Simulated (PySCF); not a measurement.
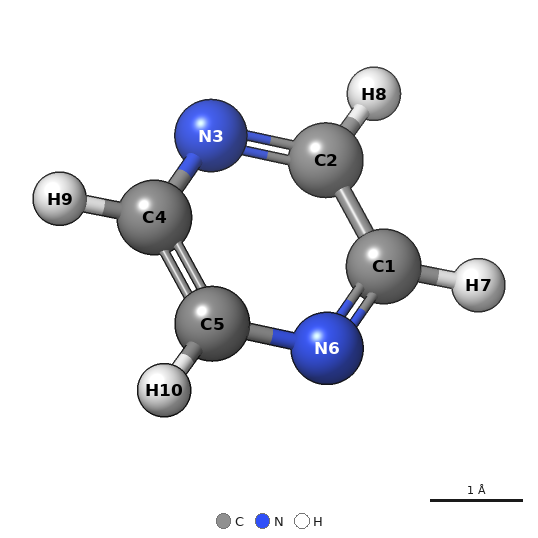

The view is orthographic, and the bar gives the scale. The geometry was computed by an optimisation with PBE0-D3(BJ)/def2-SVP. No frequency run is at hand to confirm it as a minimum.

Reconstruct the coordinates (Å) as seen: x to the right, y up, z towards the viewer, origin at the mean of the atomic positions.

```xyz
10
C4H4N2
C    1.26  -0.27  -0.33
C    0.62   0.90  -0.76
N   -0.64   1.17  -0.43
C   -1.26   0.27   0.33
C   -0.62  -0.90   0.76
N    0.64  -1.17   0.43
H    2.30  -0.47  -0.60
H    1.15   1.63  -1.38
H   -2.30   0.47   0.61
H   -1.15  -1.63   1.38
```

Cost: the PBE0-D3(BJ)/def2-SVP geometry optimisation behind this (10 atoms in its input) took 29 s (wall time) on one thread of Arm Neoverse V1, with a peak memory of 0.42 GiB. The host was shared with other jobs, which can slow a run.
